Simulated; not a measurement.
## Run report: AlGa₂P₃, geometry relaxation

- system: AlGa₂P₃ (I-4m2, 6 atoms in the cell)
- method: DFT PBE, scalar-relativistic, plane waves, PAW, no spin polarisation

The structure was made by a generator, so it may or may not be a known phase.

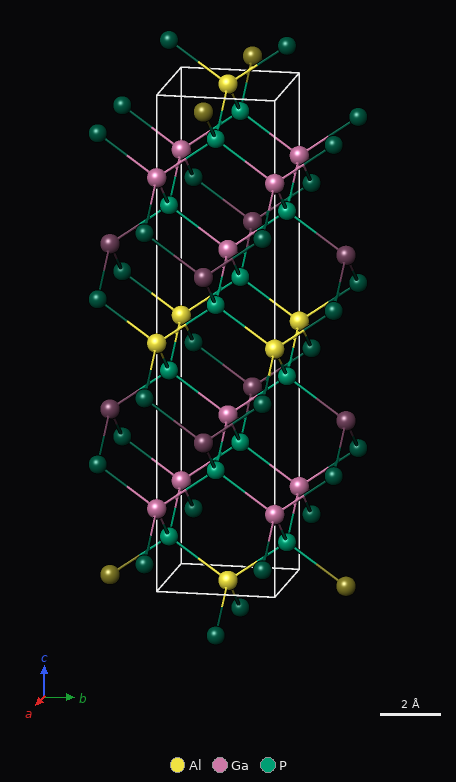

Figure 1. The input geometry (ball-and-stick view of the cell 2 times as large as that of the calculation, set on its symmetry axes, seen slightly off an axis; neighbours outside the cell are drawn fainter).

Key numbers

- outcome: converged
- space group (tolerance 0.01 Å): I-4m2 (119)
- electrons treated: 44
- free energy: −10373.2936 eV
- Fermi energy: 5.650 eV
- gap on the k-point mesh: 1.22 eV
- pressure: −6.05 GPa
- final volume: 137.78 Å³
- largest force (length of the vector) at the end: 0.002 eV/Å
- final cell: a = 8.985 Å, b = 8.985 Å, c = 8.985 Å, α = 154.14°, β = 154.14°, γ = 36.89°
- hardware: 1 thread of AMD EPYC (Zen 5), 192 GiB of memory available, shared host
- wall time: 56 s
- peak memory: 0.65 GiB

The cell is under a tension of 6.0 GPa at this level, so it is not at its equilibrium volume.

Input file
```yaml
crystal:
  lattice:
    - [-2.0103229638, 2.0103229638, 8.523111477]
    - [2.0103229638, -2.0103229638, 8.523111477]
    - [2.0103229638, 2.0103229638, -8.523111477]
  atoms:
    - { symbol: Al, position: [0.5, 0.5, 0.0] }
    - { symbol: Ga, position: [0.8334029876, 0.8334029876, 0.0] }
    - { symbol: Ga, position: [0.1665970124, 0.1665970124, 0.0] }
    - { symbol: P, position: [0.4172075281, 0.9172075281, 0.5] }
    - { symbol: P, position: [0.0827924719, 0.5827924719, 0.5] }
    - { symbol: P, position: [0.75, 0.25, 0.5] }
basis:
  ecutwfc: 420
kpoints:
  mp_grid: { grid: [10, 10, 10] }
hamiltonian:
  xc: pbe
scf:
  occupations: { method: gaussian, width: 0.02 }
output:
  forces: true
  stress: true
  eigenvalues: true
  write_density: true
  write_potential: true
  elf: true
  volumetric_format: npy
relax:
  adjacent_minimum: "off"
  f_tol: 0.01
  max_steps: 30
  cell: { stress_tol: 0.1, fix: [volume] }
```

Command:
```bash
dft run input.yaml --threads 1 --pin off --max-ram 2560MiB --backend cpu --events-out ev --progress --plain --runs-dir out
```

The program's output
```
basis.fft_grid_basis auto: the FFT boxes are laid along the combinations [[1, -1, 0], [0, 1, 0], [1, 0, 1]] of the cell's own vectors, 5.686, 8.985 and 4.021 Å long. The dense box has 40×64×27 points. Along the cell's own vectors, as sized, it would have 64×64×64, 3.79 times as many. Of the 8 symmetry operations that the crystal satisfies within crystal.symmetry.tolerance (time reversal apart; of a slab, those that keep its plane) the dense box along the cell's own vectors carries 8, and the one as laid loses 7 of those. basis.fft_grid_basis: typed keeps the cell's own vectors: state it where this run's energies or levels are differenced outside the engine with another run's, or held beside a run that keeps those vectors. Those combinations have planes normal to reciprocal vector 3, as the cell's own vectors have. Each planar average written beside output.write_density, output.write_potential has a row for each plane of the box: 27. The volumetric files lie along those combinations, not along the cell's own vectors: a cube or XSF file states them, and fields.json those of NumPy files.
Engine: dft, x86_64-unknown-linux-gnu
Pseudopotentials: kind: paw
Pseudopotential: Al, paw, valence charge 3, recommended cutoff 420 eV (normal), Al.paw
Pseudopotential: Ga, paw, valence charge 13, recommended cutoff 420 eV (normal), Ga.paw
Pseudopotential: P, paw, valence charge 5, recommended cutoff 420 eV (normal), P.paw
Functional definition: PBE
  parameter kappa = 0.804
  parameter beta = 0.06672455060314922
  exchange = pbe_x(kappa = kappa, mu = beta*pi^2/3)
  correlation = pbe_c(beta = beta)
Crystal: 6 atoms, lattice volume = 137.781 Å³
Basis set: ecut = 420 eV, 2705 PW (Γ), FFT grids on a1−a2, a2, a1+a3, exchange–correlation on 80×128×54 points (8 copies of the dense FFT grid, shifted against one another)
Bands: 28, of which v1, the nominal top of the filled ones, is band 22 counted from 1 (21 counted from 0)
Symmetry: 8 space group operations
Space group: I-4m2 (ITA 119), of the structure as read, at distance tolerance 5.2e-5 Å
k-points: 102 of 1000 (time reversal used)
Non-local potential: Al, projectors of the file, l = 0: 2, l = 1: 2, l = 2: 1
Non-local potential: Ga, projectors of the file, l = 0: 2, l = 1: 2, l = 2: 3, l = 3: 1
Non-local potential: P, projectors of the file, l = 0: 2, l = 1: 2, l = 2: 2
PAW form: soft (Blöchl's): semilocal exchange-correlation on the pseudo side does not see the compensation charge
PAW one-centre angular grid: Al, 110 points (default); XC on 64 Gauss nodes
PAW one-centre angular grid: Ga, 590 points (default); XC on 64 Gauss nodes
PAW one-centre angular grid: P, 110 points (default); XC on 64 Gauss nodes
Initial density: superposition of atomic densities (neutral atoms: chi_scale 0, normalization atom), corrected by the library's trained network
Initial wavefunctions: pseudopotential atomic-orbital guess
Functional: x = pbe(κ = 0.804, μ = 0.2195149727645171), c = pbe(β = 0.06672455060314922)
SCF iter   1: F=—  HF=-10373.297165 eV  |F-HF|=—  |Δ(HF+E_count)|=         —  Δρ=1.52e-3  dr2=6.44e-3  ethr=1.77e-3  ⟨swp⟩=7.8  Hψ=15118  notcnv=0
preconditioner: auto → Resta (q_TF=auto, 2.256 Å⁻¹)  ε∞=3.8  [insulator: Δε(μ)=1.216 eV  Ē_g=12.505 eV  σ=0.020 eV  W_gap=1.00  n_scr=26 (ndim 8)  ℏωp=21.0 eV  f_vac=0.007  D(μ)=0.00/eV (n_scr^D=0)  ε∞_Penn≈3.8]
SCF iter   2: F=—  HF=-10373.293335 eV  |F-HF|=—  |Δ(HF+E_count)|=   3.83e-3  Δρ=9.13e-4  dr2=1.50e-3  ethr=1.46e-5  ⟨swp⟩=2.5  Hψ=6525  notcnv=0  defer=169
SCF iter   3: F=—  HF=-10373.293334 eV  |F-HF|=—  |Δ(HF+E_count)|=   4.41e-7  Δρ=4.25e-4  dr2=4.23e-4  ethr=3.41e-6  ⟨swp⟩=2.1  Hψ=4647  notcnv=0  defer=169
SCF iter   4: F=—  HF=-10373.293462 eV  |F-HF|=—  |Δ(HF+E_count)|=   1.28e-4  Δρ=1.45e-4  dr2=5.56e-5  ethr=9.61e-7  ⟨swp⟩=3.0  Hψ=5023  notcnv=0  defer=169
SCF iter   5: F=—  HF=-10373.293520 eV  |F-HF|=—  |Δ(HF+E_count)|=   5.83e-5  Δρ=5.56e-5  dr2=5.39e-6  ethr=1.26e-7  ⟨swp⟩=2.0  Hψ=3900  notcnv=0  defer=169
SCF iter   6: F=—  HF=-10373.293529 eV  |F-HF|=—  |Δ(HF+E_count)|=   8.57e-6  Δρ=1.80e-5  dr2=7.45e-7  ethr=1.23e-8  ⟨swp⟩=3.0  Hψ=5990  notcnv=0  defer=169
SCF iter   7: F=-10373.293530 eV  HF=-10373.293530 eV  |F-HF|=2.38e-8  |Δ(HF+E_count)|=   7.29e-7  Δρ=2.66e-6  dr2=6.50e-9  ethr=2.27e-10  ⟨swp⟩=14.5  Hψ=25186  notcnv=0
SCF 1 converged in 7 iterations: F = -10373.293530 eV  dr2 = 6.50e-9
  Residual-converged pass: ⟨swp⟩=1.0  Hψ=3276  notcnv=0  max |occ|·‖R‖ = 7.0e-9 eV (tolerance 1.0e-8 eV)  dr2=6.50e-9  dr2_onsite=2.99e-9  max |Δocc| = 0.0e0
  greatest PAW one-centre occupation: 0.994 electrons in one spin orbital (limit 2), on the Ga atom at site 2 (counted from 0), in its partial waves of l = 2
relax step   1: F+E_penalty+E_count = -10373.29352978 eV  Δ(F+E_penalty+E_count) = +0.000e0 eV  max|allowed force component| = 2.170e-2 eV/Å  Δτ_max = 0.0000 Å  P = -6.052 GPa  Ω = 137.781 Å³  fix = [volume]  reactions: volume -6.052 GPa  (7 SCF iters, dr2 threshold 1.00e-7 eV, accepted)
Initial density: handed on by an earlier stage of this run
Initial wavefunctions: those handed on with the density
iter 1 solved again at ethr=5.42e-8 eV; its pass at ethr=3.10e-3 eV (dr2=2.39e-5 eV) is discarded
SCF iter   1: F=—  HF=-10373.293607 eV  |F-HF|=—  |Δ(HF+E_count)|=         —  Δρ=1.38e-4  dr2=2.56e-5  ethr=5.42e-8  ⟨swp⟩=3.0  Hψ=14027  notcnv=0
preconditioner: auto → Resta (q_TF=auto, 2.256 Å⁻¹)  ε∞=3.8  [insulator: Δε(μ)=1.218 eV  Ē_g=12.499 eV  σ=0.020 eV  W_gap=1.00  n_scr=26 (ndim 8)  ℏωp=21.0 eV  f_vac=0.004  D(μ)=0.00/eV (n_scr^D=0)  ε∞_Penn≈3.8]
SCF iter   2: F=—  HF=-10373.293582 eV  |F-HF|=—  |Δ(HF+E_count)|=   2.53e-5  Δρ=6.76e-5  dr2=3.69e-6  ethr=5.42e-8  ⟨swp⟩=2.0  Hψ=3252  notcnv=0
SCF iter   3: F=—  HF=-10373.293582 eV  |F-HF|=—  |Δ(HF+E_count)|=   5.26e-8  Δρ=1.91e-5  dr2=3.95e-7  ethr=8.40e-9  ⟨swp⟩=2.5  Hψ=3684  notcnv=0
SCF iter   4: F=-10373.293582 eV  HF=-10373.293582 eV  |F-HF|=1.33e-8  |Δ(HF+E_count)|=   4.12e-8  Δρ=3.31e-6  dr2=2.66e-8  ethr=6.69e-11  ⟨swp⟩=9.0  Hψ=22324  notcnv=0
SCF 2 converged in 4 iterations: F = -10373.293582 eV  dr2 = 2.66e-8
  greatest PAW one-centre occupation: 0.994 electrons in one spin orbital (limit 2), on the Ga atom at site 1 (counted from 0), in its partial waves of l = 2
relax step   2: F+E_penalty+E_count = -10373.29358165 eV  Δ(F+E_penalty+E_count) = -5.188e-5 eV  max|allowed force component| = 2.188e-3 eV/Å  Δτ_max = 0.0025 Å  P = -6.048 GPa  Ω = 137.781 Å³  energy of the carried Pulay correction = -4.233e-18 eV  fix = [volume]  reactions: volume -6.048 GPa  (4 SCF iters, dr2 threshold 2.94e-8 eV, accepted)
Initial wavefunctions: pseudopotential atomic-orbital guess (no wavefunctions were taken with the density)
iter 1 solved again at ethr=4.83e-7 eV; its pass at ethr=3.10e-3 eV (dr2=2.12e-4 eV) is discarded
SCF iter   1: F=—  HF=-10373.293581 eV  |F-HF|=—  |Δ(HF+E_count)|=         —  Δρ=2.90e-6  dr2=2.45e-8  ethr=4.83e-7  ⟨swp⟩=3.1  Hψ=22527  notcnv=0
eigensolver tolerance schedule: the retry pair's looser diagonalisation over-reported the residual by 8672.35 of it (diagonalisation noise at an unbounded share of the residual, at the tolerance the schedule requests for it); recorded, not acted on — ethr = c·dr2/N_el stays at c = 1.0e-1
preconditioner: auto → Resta (q_TF=auto, 2.256 Å⁻¹)  ε∞=3.8  [insulator: Δε(μ)=1.218 eV  Ē_g=12.499 eV  σ=0.020 eV  W_gap=1.00  n_scr=26 (ndim 8)  ℏωp=21.0 eV  f_vac=0.003  D(μ)=0.00/eV (n_scr^D=0)  ε∞_Penn≈3.8]
SCF iter   2: F=—  HF=-10373.293581 eV  |F-HF|=—  |Δ(HF+E_count)|=   3.35e-8  Δρ=2.33e-6  dr2=8.62e-9  ethr=5.57e-11  ⟨swp⟩=3.6  Hψ=7401  notcnv=0
SCF iter   3: F=—  HF=-10373.293581 eV  |F-HF|=—  |Δ(HF+E_count)|=   2.76e-9  Δρ=1.28e-6  dr2=2.54e-9  ethr=1.96e-11  ⟨swp⟩=2.0  Hψ=5119  notcnv=0
SCF iter   4: F=—  HF=-10373.293581 eV  |F-HF|=—  |Δ(HF+E_count)|=  1.64e-11  Δρ=4.88e-7  dr2=6.93e-10  ethr=5.78e-12  ⟨swp⟩=2.0  Hψ=4841  notcnv=0
SCF iter   5: F=-10373.293581 eV  HF=-10373.293581 eV  |F-HF|=1.31e-10  |Δ(HF+E_count)|=  6.38e-10  Δρ=3.13e-7  dr2=1.07e-10  ethr=1.00e-12  ⟨swp⟩=8.3  Hψ=16140  notcnv=0
SCF 3 converged in 5 iterations: F = -10373.293581 eV  dr2 = 1.07e-10
relax step   3: F+E_penalty+E_count = -10373.29358149 eV  Δ(F+E_penalty+E_count) = +1.615e-7 eV  max|allowed force component| = 2.191e-3 eV/Å  Δτ_max = 0.0000 Å  P = -6.048 GPa  Ω = 137.781 Å³  fix = [volume]  reactions: volume -6.048 GPa  stress off target by 3.14e-3 GPa on what of the cell is left free  SCF on the basis re-selected at this cell (its energy is not comparable with the rows above)  (5 SCF iters)
```

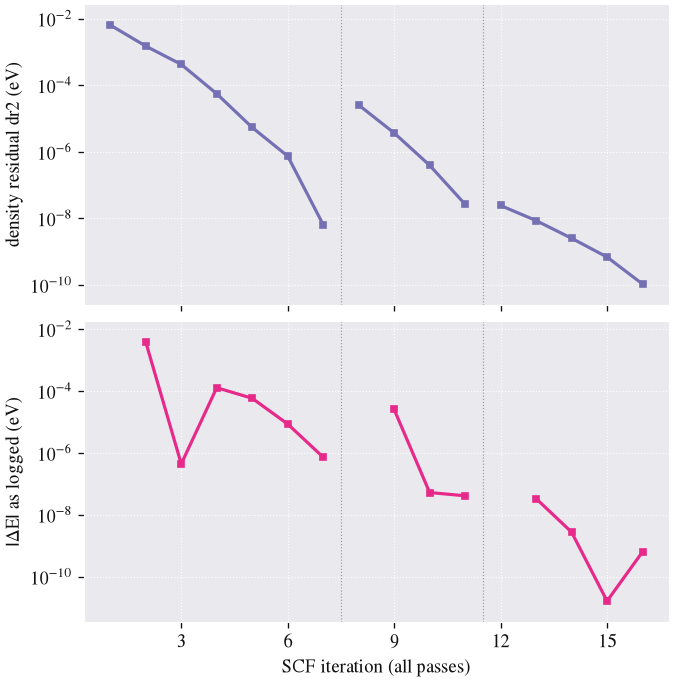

Figure 2. Convergence of the self-consistent field: density residual dr2 and size of the energy change against the SCF iteration. The dotted lines part the SCF passes of the relaxation: geometry steps, rejected trials and re-solves on a re-selected basis. The passes take 7, 4 and 5 iterations.

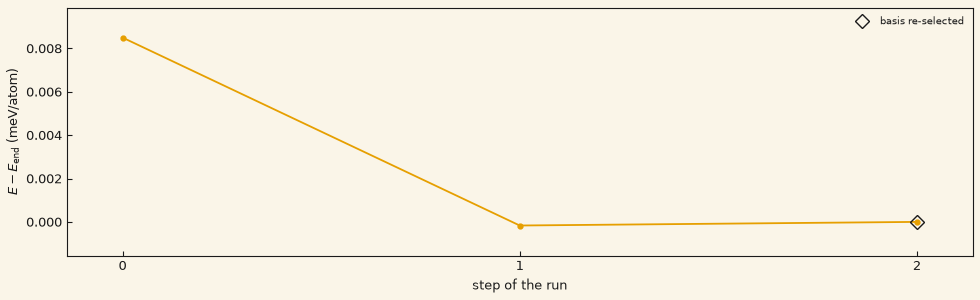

Figure 3. Progress of the relaxation, step by step (the first geometry is step 0 here and step 1 in the log). After 1 geometry step the energy has fallen by next to nothing (0.0 meV per atom). Largest force component: 0.022 eV/Å at the start, 0.0022 eV/Å at the end. The pressure goes from −6.05 to −6.05 GPa. The atoms keep their places (all moves are under 0.005 Å). The cell doesn't change. The space group stays I-4m2 (No. 119). A last SCF at the same geometry on a re-selected plane-wave basis shifts the energy by +0.0 meV per atom.

```
basis re-selected at this cell: Δ(F+E_penalty+E_count) = +1.615e-7 eV, ΔP = -0.000 GPa vs the last step (what re-selecting the basis moved, of the pressure what is left beyond the Pulay correction that the steps carried, after the strain that the cell walked since its last selection, with what the two solves' SCF thresholds leave and, on support functions, any second-order correction that the steps lacked; it is no measure of the basis error at this ecutwfc). This SCF's stress stands 3.14e-3 GPa from its target on what of the cell is left free (relax.cell.stress_tol is 1.00e-1 GPa) and its largest allowed force component is 2.19e-3 eV/Å (relax.f_tol is 1.00e-2 eV/Å): within both
SCF converged after 5 iterations
Free energy (F): -10373.293581 eV
Harris-Foulkes:  -10373.293581 eV  (|F-HF|=1.31e-10)
Internal energy: -10373.293581 eV  (E = F + TS)
E sigma→0 (E₀):  -10373.293581 eV
Fermi energy:    5.650404 eV
--- Per-component energies (eV) ---
  E_band       = -171.494155
  E_kinetic    = 455.621315
  E_local      = -5200.637526  (includes V_loc(G=0)·N_el)
  E_nonlocal   = 961.410194
  E_hartree    = 2392.572688
  E_xc         = -357.799714
  E_vxc        = -321.121299  (∫ρ·V_xc dr)
  E_paw        = -6154.716276  (= ΣΔE_a)
  E_vpaw       = -851.912597  (= ΣTr[D̂ρ^β])
  E_aug_tail   = -0.000236  (compensation charges beyond the density's cutoff)
  E_ewald      = -2469.744026
  E_smearing   = -0.000000  (= −TS)
  E_closure    = 0.000000  (closes the sum)
  Σ components = -10373.293581   (vs F -10373.293581, Δ=0.00e0)
--- Forces (eV/Å), atoms counted from 1 ---
  atom   1  Al    -0.00000000     0.00000000     0.00000000
  atom   2  Ga    -0.00000000     0.00000000    -0.00219112
  atom   3  Ga    -0.00000000    -0.00000000     0.00219112
  atom   4  P      0.00000000     0.00000000     0.00074835
  atom   5  P      0.00000000     0.00000000    -0.00074835
  atom   6  P      0.00000000    -0.00000000    -0.00000000
  max |Σ_I F_I| component: 2.08e-17 eV/Å
--- Stress (GPa, compression-positive) ---
       -6.046884       0.000000      -0.000000
        0.000000      -6.046884       0.000000
       -0.000000       0.000000      -6.051589
  P = ⅓ Tr σ = -6.0485 GPa (-60.485 kbar)
--- Band table (eV; the first three rows and the last of 102) ---
  k-point 0: bands = ["-9.2763", "-9.2376", "-9.2084", "-9.2084", "-9.1876", "-9.1876", "-9.1677", "-9.1579", "-9.1496", "-9.1427", "-6.3275", "-4.9749", "-4.8251", "0.2893", "0.8219", "3.2346", "3.2346", "3.3266", "3.3266", "5.0226", "5.0414", "5.0414", "6.2592", "6.9439", "7.3180", "7.9870", "8.0739", "9.0979"]
  k-point 1: bands = ["-9.2730", "-9.2347", "-9.2139", "-9.2072", "-9.1911", "-9.1890", "-9.1651", "-9.1568", "-9.1505", "-9.1444", "-6.1866", "-4.8884", "-4.7427", "0.1325", "0.6562", "2.8491", "2.9235", "3.2750", "3.3769", "3.9575", "4.6982", "4.7106", "7.2826", "7.5968", "8.0180", "8.4340", "8.5853", "8.7344"]
  k-point 2: bands = ["-9.2683", "-9.2290", "-9.2257", "-9.2023", "-9.1963", "-9.1908", "-9.1597", "-9.1561", "-9.1513", "-9.1486", "-5.7776", "-4.6569", "-4.5273", "-0.2297", "0.2777", "2.2013", "2.2194", "2.4713", "3.4753", "3.5407", "4.0472", "4.0537", "7.7172", "8.4990", "8.5182", "9.2431", "9.4933", "9.7058"]
  k-point 101: bands = ["-9.2755", "-9.2389", "-9.2086", "-9.2086", "-9.1875", "-9.1875", "-9.1681", "-9.1574", "-9.1496", "-9.1427", "-6.0355", "-5.8333", "-4.0604", "-0.7517", "2.6753", "2.9013", "2.9013", "3.1835", "4.1923", "4.1923", "4.3600", "4.3600", "6.8791", "7.0671", "7.6930", "8.1971", "8.5354", "8.5634"]
--- Relaxed structure (2 steps of the walk, 2 accepted, 1 SCFs on fresh bases) ---
  F+E_penalty+E_count = -10373.29358149 eV   max|allowed force component| = 2.191e-3 eV/Å   (the final SCF, on the basis selected at the relaxed cell)
  cell:  # Å, volume = 137.7812 Å³
    - [-2.01030944807667, 2.01030944807667, 8.523226082643419]
    - [2.01030944807667, -2.01030944807667, 8.523226082643419]
    - [2.01030944807667, 2.01030944807667, -8.523226082643419]
  atoms:
    - { symbol: Al, position: [0.5000000000000001, 0.5000000000000001, 6.366161746136595e-35] }
    - { symbol: Ga, position: [0.8334685251245868, 0.8334685251245868, 6.719548261514424e-35] }
    - { symbol: Ga, position: [0.16653147487541353, 0.16653147487541353, -1.2454147327416317e-36] }
    - { symbol: P, position: [0.41735281271921365, 0.9173528127192138, 0.5000000000000001] }
    - { symbol: P, position: [0.0826471872807865, 0.5826471872807866, 0.5000000000000001] }
    - { symbol: P, position: [0.7500000000000002, 0.25000000000000006, 0.5000000000000001] }
```

Trajectory as extended XYZ (Å, eV, eV/Å), 3 frames, from step=1 to step=3
```
6
Lattice="-2.0103 2.0103 8.5231 2.0103 -2.0103 8.5231 2.0103 2.0103 -8.5231" Properties=species:S:1:pos:R:3:forces:R:3 step=1 energy=-10373.29353 pressure_GPa=-6.05
Al    0.0000    0.0000    8.5231    0.0000   0.0000   0.0000
Ga    0.0000    0.0000   14.2064    0.0000   0.0000  -0.0011
Ga    0.0000    0.0000    2.8399    0.0000   0.0000   0.0011
P     2.0103    0.0000    7.1118    0.0000   0.0000   0.0217
P     2.0103    0.0000    1.4113    0.0000   0.0000  -0.0217
P     0.0000    2.0103    4.2616    0.0000   0.0000   0.0000
6
Lattice="-2.0103 2.0103 8.5232 2.0103 -2.0103 8.5232 2.0103 2.0103 -8.5232" Properties=species:S:1:pos:R:3:forces:R:3 step=2 energy=-10373.29358 pressure_GPa=-6.05
Al    0.0000    0.0000    8.5232    0.0000   0.0000   0.0000
Ga    0.0000    0.0000   14.2077    0.0000   0.0000  -0.0022
Ga    0.0000    0.0000    2.8388    0.0000   0.0000   0.0022
P     2.0103    0.0000    7.1144    0.0000   0.0000   0.0007
P     2.0103    0.0000    1.4088    0.0000   0.0000  -0.0007
P     0.0000    2.0103    4.2616    0.0000   0.0000   0.0000
6
Lattice="-2.0103 2.0103 8.5232 2.0103 -2.0103 8.5232 2.0103 2.0103 -8.5232" Properties=species:S:1:pos:R:3:forces:R:3 step=3 energy=-10373.29358 pressure_GPa=-6.05
Al    0.0000    0.0000    8.5232    0.0000   0.0000   0.0000
Ga    0.0000    0.0000   14.2077    0.0000   0.0000  -0.0022
Ga    0.0000    0.0000    2.8388    0.0000   0.0000   0.0022
P     2.0103    0.0000    7.1144    0.0000   0.0000   0.0007
P     2.0103    0.0000    1.4088    0.0000   0.0000  -0.0007
P     0.0000    2.0103    4.2616    0.0000   0.0000   0.0000
```

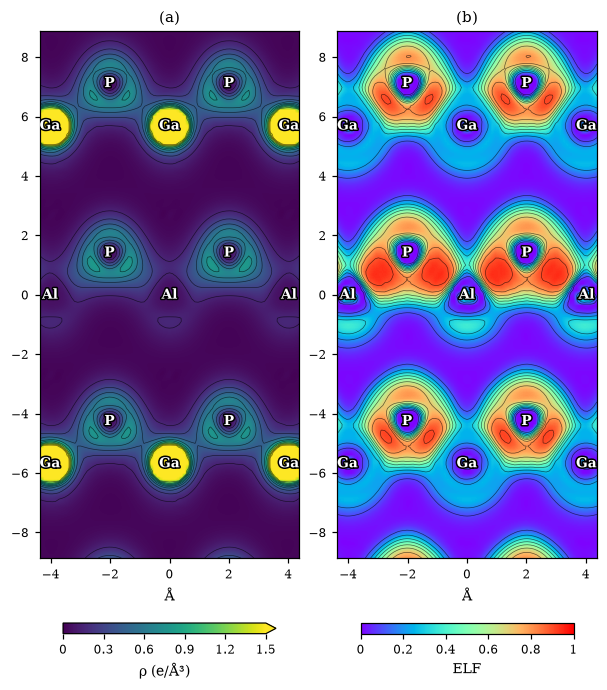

Figure 4. (a) valence electron density; (b) electron localisation function on the (100) plane of the conventional cell. The section cuts through Al, Ga and P sites. Al–P (2.45 Å): ρ at the midpoint is about 0.46 e/Å³; the ELF peaks at about 0.95 between the atoms, as expected for localised, shared-pair bonding. Ga–P (2.47 Å): the density is about 0.46 e/Å³ at the midpoint; the ELF is about 0.75 at the midpoint. Away from the nuclei the density in this plane falls to 0.004 e/Å³ at its lowest. Core electrons are frozen (PAW), so the fields are smoothed inside the atomic spheres.
